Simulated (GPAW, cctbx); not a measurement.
# Mg₂Si: does the functional change the density? PBE, LDA, RPBE and r²SCAN

Mg₂Si, cubic, space group Fm3̄m (No. 225), with a = 6.360 Å. The same cell was run with PBE, LDA, RPBE and r²SCAN in GPAW, and the bars show how far three structure factors of the conventional cell lie from those by PBE. The geometry is the one relaxed with PBE. Core electrons are frozen as in free atoms, for r²SCAN as in those by PBE.

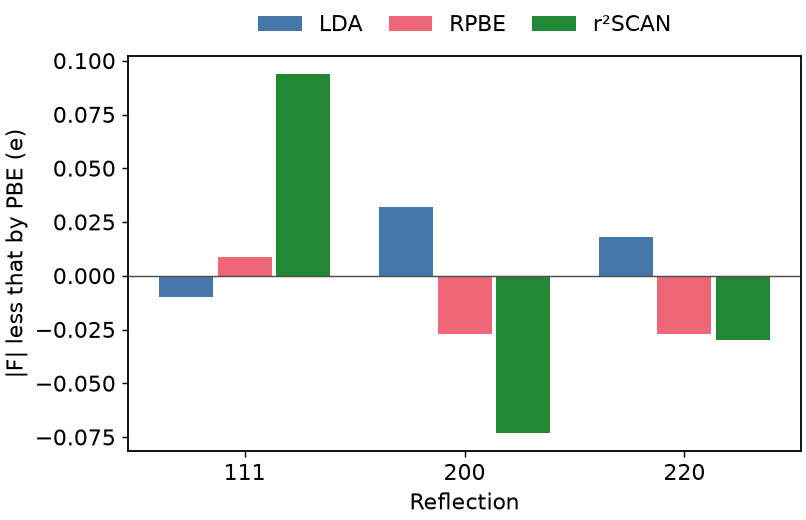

| functional | F(111) (e) | F(200) (e) | F(220) (e) |
| --- | --- | --- | --- |
| PBE | 45.758 | 31.692 | 103.828 |
| LDA | 45.748 | 31.724 | 103.846 |
| RPBE | 45.767 | 31.665 | 103.801 |
| r²SCAN | 45.852 | 31.619 | 103.798 |

The largest difference is 0.094 e, by r²SCAN on 111. For comparison, bonding itself changes |F| of 111 by 1.139 e with PBE, so the choice of functional is a small correction to it.

Values given without a source come from calculations.

What the underlying runs cost (Mg2Si), on shared hosts:

| program | run | level | atoms | k-mesh | cutoff | hardware | runs | wall time |
| --- | --- | --- | --- | --- | --- | --- | --- | --- |
| GPAW | SCF and density | PBE | 3 | 6×6×6 | 450 eV | 8 MPI ranks of Arm Neoverse N1 | 1 | 8.5 s |
| cctbx | structure factors | – | – | – | – | 1 thread of Arm Neoverse N1 | 4 | 0.43 to 0.48 s each |
| GPAW | SCF and density | LDA | 3 | 6×6×6 | 450 eV | 8 MPI ranks of Arm Neoverse N1 | 1 | 8 s |
| GPAW | SCF and density | RPBE | 3 | 6×6×6 | 450 eV | 8 MPI ranks of Arm Neoverse N1 | 1 | 8.9 s |
| GPAW | SCF and density | r2SCAN | 3 | 6×6×6 | 450 eV | 8 MPI ranks of Arm Neoverse N1 | 1 | 14 s |

Each time is that of one step. Some steps read the files of earlier runs, which need not all be listed here.
